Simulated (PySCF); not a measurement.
# C$_{7}$H$_{15}$B (SMILES CCB1CCCCC1): what the fields show

Input

```
{"job": {"kind": "uv", "xc": "wB97X-D", "basis": "def2-SVPD", "ip": true}, "charge": 0, "multiplicity": 1}
C      3.599585     1.095844     0.084894
C      2.638444     0.075916    -0.512242
B      1.109321     0.170832    -0.150023
C      0.195937    -1.106138    -0.277436
C     -1.304396    -0.839564    -0.399161
C     -1.770704     0.270560     0.537872
C     -1.059623     1.591678     0.262201
C      0.458210     1.485973     0.420528
H      3.651640     1.003072     1.181733
H      3.285403     2.128416    -0.132479
H      4.625172     0.978929    -0.299990
H      2.618033     0.184461    -1.619884
H      3.006402    -0.955101    -0.360888
H      0.399130    -1.626896     0.685267
H      0.559302    -1.811149    -1.044906
H     -1.885443    -1.759207    -0.215092
H     -1.537561    -0.541403    -1.437777
H     -2.861038     0.406171     0.446068
H     -1.587763    -0.033159     1.586123
H     -1.293299     1.903236    -0.772157
H     -1.468841     2.383921     0.911386
H      0.715089     1.422936     1.502187
H      0.971480     2.400518     0.079404
```

Launched as:

```sh
OMP_NUM_THREADS=1 python probes_run.py task.json out
```

Geometry: PBE0-D3(BJ)/def2-SVP.

These are results of wB97X-D/def2-SVPD, SCF density, gas phase (PySCF 2.14.0), not measurements.

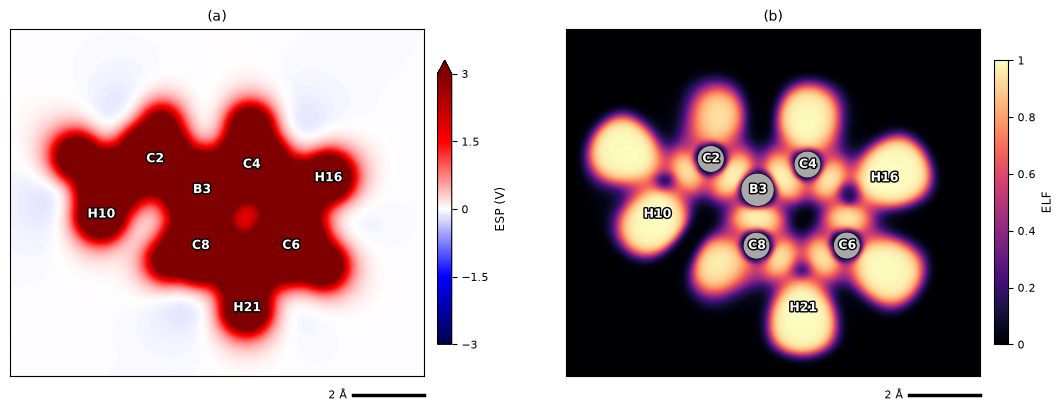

Figure 1. (a) electrostatic potential; (b) electron localisation function on the plane of atoms C2, B3 and C8. Grey discs cover the atomic cores in the ELF map.

What does the map show?

Answer.
- Atoms in the plane: C, B and H.
- C–B (1.57 Å): the ELF peaks at about 1 between the atoms, as expected for localised, covalent bonding.
- The potential has no marked negative region in this plane.

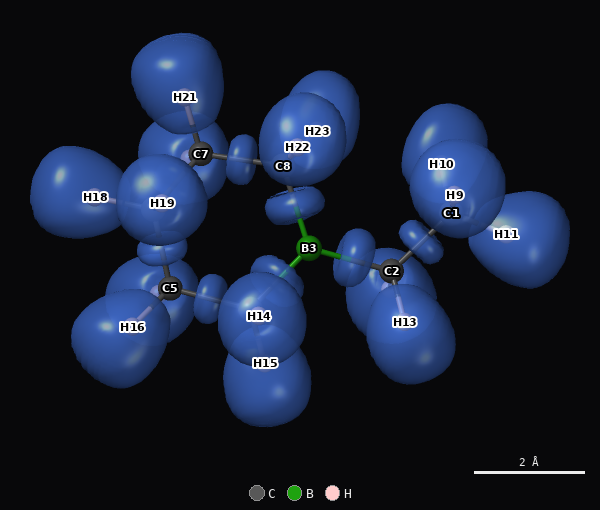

Figure 2. Isosurface of the ELF at 0.8 (blue), seen at a tilt. Only the valence region is drawn (cores and ρ < 0.01 e/Å³ removed).

Identify the bonds, lone pairs and shells in this picture.

Answer. The ELF exceeds this value in three regions between bonded B–C atoms (shared pairs), five regions between bonded C–C atoms (shared pairs) and 15 regions around hydrogen nuclei.


C–C (1.52 Å): the ELF peaks at about 0.95 between the atoms; a shared electron pair.

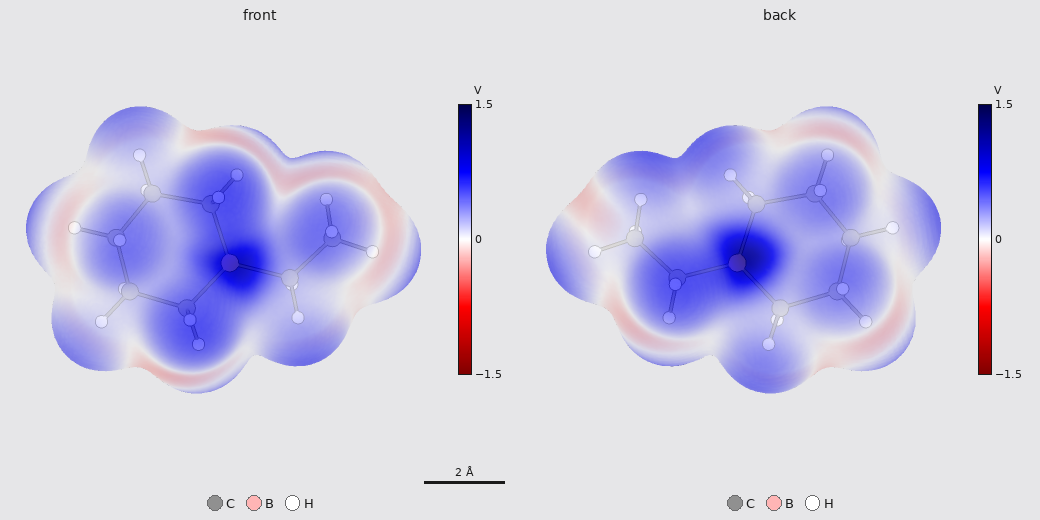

Figure 3. The electrostatic potential painted on the density surface at 0.002 e/bohr³, seen from the front and from behind; red is negative and blue positive.

Where is the surface potential most negative and most positive?

Answer. The most negative region (about −0.2 V) lies over the C atoms, the most positive (about +1.0 V) over B3.

Timing: the TDDFT wB97X-D/def2-SVPD run behind this (23 atoms in its input) took 7.8 min (wall time) on one thread of Intel Xeon at 2.7 GHz, with a peak memory of 1.4 GiB. The host was shared, so the time is rough.
